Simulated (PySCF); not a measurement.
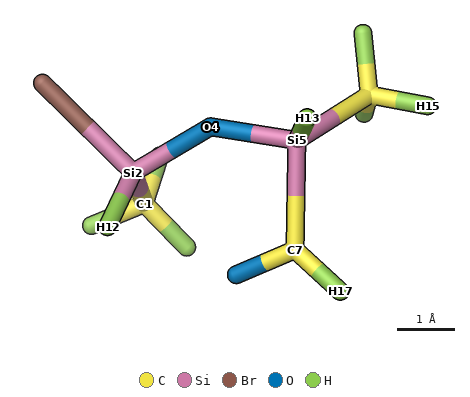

**Figure 1.** The structure (stick view, seen at a tilt; atoms are numbered from 1 in the order of the input). Bond lengths as drawn: Br–Si 2.26 Å, C–H 1.09 to 1.11 Å, C–O 1.23 Å, C–Si 1.90 to 1.95 Å, H–Si 1.44 to 1.45 Å and O–Si 1.62 to 1.70 Å.

# NMR shielding calculation, with input and output: C$_{3}$H$_{9}$BrO$_{2}$Si$_{2}$

C$_{3}$H$_{9}$BrO$_{2}$Si$_{2}$, SMILES C[Si@H](Br)O[Si@H](C)C=O, computed with GIAO revPBE/6-31G* NMR shielding, non-relativistic, gas phase (PySCF 2.14.0).

The geometry comes from this level: GFN1-xTB. Figures and captions count atoms from 1; the log counts them from 0 in places.

### Input
```
{"job": {"xc": "revPBE", "basis": "6-31G*", "grid": 3, "kind": "nmr", "pop": false}, "charge": 0, "multiplicity": 1}
C     -2.220579    -0.768736    -0.717397
Si    -1.686855     0.176532     0.854158
Br    -3.146482     1.893599     1.042711
O     -0.180764     0.931033     0.662980
Si     1.405791     0.618146     0.568268
C      2.163713     1.015776    -1.129588
C      1.243135    -1.307773     0.843449
O      0.090915    -1.720012     0.916765
H     -3.253836    -1.124271    -0.639906
H     -2.198009    -0.113467    -1.596537
H     -1.614695    -1.641964    -0.969696
H     -1.755523    -0.499680     2.119410
H      2.118327     1.283706     1.638228
H      1.668925     0.485015    -1.950802
H      3.228330     0.771189    -1.202513
H      2.080206     2.082854    -1.367340
H      2.050403    -2.069917     0.917900
```

The first line tells a small driver script what to run in PySCF; the rest is the geometry in Å.

Run on 1 CPU thread, shared host.

Launch command:
```bash
OMP_NUM_THREADS=1 python <driver script> task.json out
```

### Output
```
coarse grid: 68304 points
cycle   1  E = -3422.3716780517  dE = -3.009e-01  |g| = 1.182e+00  |ddm| = 3.886e+00
cycle   2  E = -3420.7109153187  dE =  1.661e+00  |g| = 2.975e+00  |ddm| = 3.787e+00
cycle   3  E = -3422.5985140369  dE = -1.888e+00  |g| = 5.230e-01  |ddm| = 3.164e+00
cycle   4  E = -3422.6564979862  dE = -5.798e-02  |g| = 2.272e-01  |ddm| = 6.008e-01
cycle   5  E = -3422.6641110456  dE = -7.613e-03  |g| = 1.195e-01  |ddm| = 2.377e-01
cycle   6  E = -3422.6670907528  dE = -2.980e-03  |g| = 2.323e-02  |ddm| = 1.168e-01
cycle   7  E = -3422.6672187363  dE = -1.280e-04  |g| = 5.393e-03  |ddm| = 2.537e-02
cycle   8  E = -3422.6672255508  dE = -6.814e-06  |g| = 1.822e-03  |ddm| = 6.794e-03
final grid: 217576 points
cycle   9  E = -3422.6673233005  dE =  3.752e-06  |g| = 4.675e-03  |ddm| = 5.614e-03
cycle  10  E = -3422.6672871390  dE =  3.616e-05  |g| = 1.399e-02  |ddm| = 1.297e-02
cycle  11  E = -3422.6673276615  dE = -4.052e-05  |g| = 1.252e-03  |ddm| = 9.767e-03
cycle  12  E = -3422.6673280495  dE = -3.880e-07  |g| = 1.716e-04  |ddm| = 1.421e-03
cycle  13  E = -3422.6673280552  dE = -5.612e-09  |g| = 2.617e-05  |ddm| = 1.543e-04
cycle  14  E = -3422.6673280553  dE = -1.601e-10  |g| = 5.275e-06  |ddm| = 2.923e-05
```

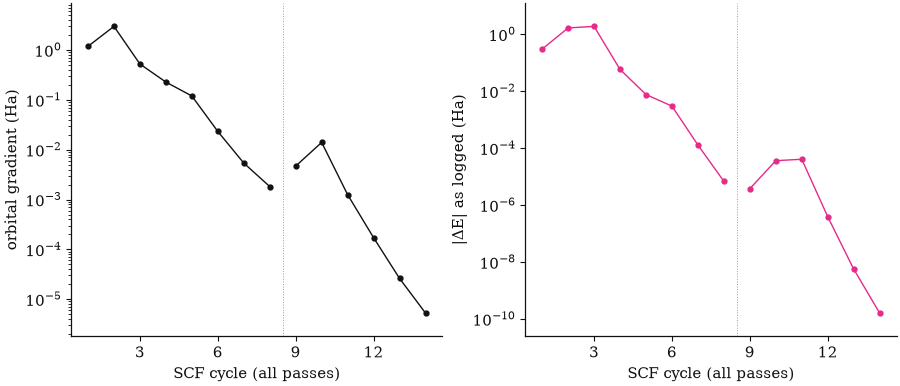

**Figure 2.** Convergence of the self-consistent field: orbital gradient and size of the energy change against the SCF cycle. The dotted line marks the change from a coarse to the final integration grid. The first 8 cycles use a coarse grid, the final grid takes over at cycle 9, and the field converges after 14 cycles in all.

```
converged SCF energy = -3422.6673280553

GIAO shielding tensors (ppm)
atom      isotropic    diamagn.    paramagn.     s11        s22        s33       span
  0 C      181.297     250.954     -69.657    168.294    177.336    198.261     29.967
  1 Si     386.911     878.376    -491.466    360.409    372.849    427.474     67.066
  2 Br    2524.264    3123.832    -599.568   2191.825   2525.589   2855.377    663.552
  3 O      269.234     396.450    -127.216    247.536    275.590    284.575     37.039
  4 Si     419.836     884.522    -464.686    352.747    414.235    492.526    139.779
  5 C      191.073     251.006     -59.932    177.512    195.024    200.684     23.172
  6 C      -39.310     256.152    -295.461   -170.750    -54.713    107.534    278.284
  7 O     -443.338     397.107    -840.445  -1268.550   -452.356    390.893   1659.443
  8 H       31.674      28.582       3.092     27.280     30.104     37.637     10.357
  9 H       31.702      31.399       0.303     28.834     30.182     36.090      7.256
 10 H       31.739      32.266      -0.527     27.432     29.737     38.047     10.615
 11 H       26.025      29.494      -3.469     21.758     24.690     31.627      9.869
 12 H       26.968      29.943      -2.975     22.234     25.963     32.707     10.474
 13 H       32.045      32.295      -0.250     27.580     31.100     37.454      9.873
 14 H       32.107      28.966       3.141     28.162     28.684     39.475     11.313
 15 H       31.539      29.722       1.816     27.591     29.908     37.117      9.526
 16 H       20.338      27.594      -7.257     15.957     21.569     23.486      7.528
```

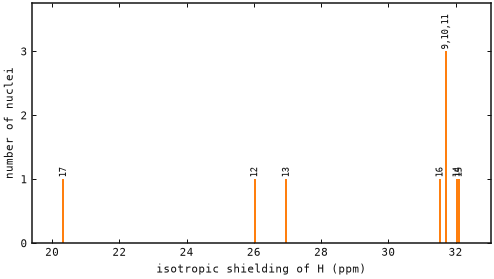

**Figure 3.** Isotropic shieldings of the hydrogen nuclei in this fixed geometry, labelled by atom number; shielding grows to the right, so chemical shift grows to the left. The least shielded is H17 (20.3 ppm), the most shielded H15 (32.1 ppm).

### Results in brief

- outcome: converged
- total energy: −3422.667328 hartree
- HOMO: −5.80 eV
- LUMO: −2.77 eV
- dipole moment: 4.76 D
- isotropic shielding, C: −39.3 to 191.1 ppm
- isotropic shielding, Si: 386.9 to 419.8 ppm
- isotropic shielding, Br: 2524.3 ppm
- isotropic shielding, O: −443.3 to 269.2 ppm
- isotropic shielding, H: 20.3 to 32.1 ppm
- wall time: 49 s
- peak memory: 1 GiB

Spin–orbit coupling is left out, which matters for the heavy atoms.

Hardware used: one thread of Arm Neoverse V1. The machine was shared with other jobs.
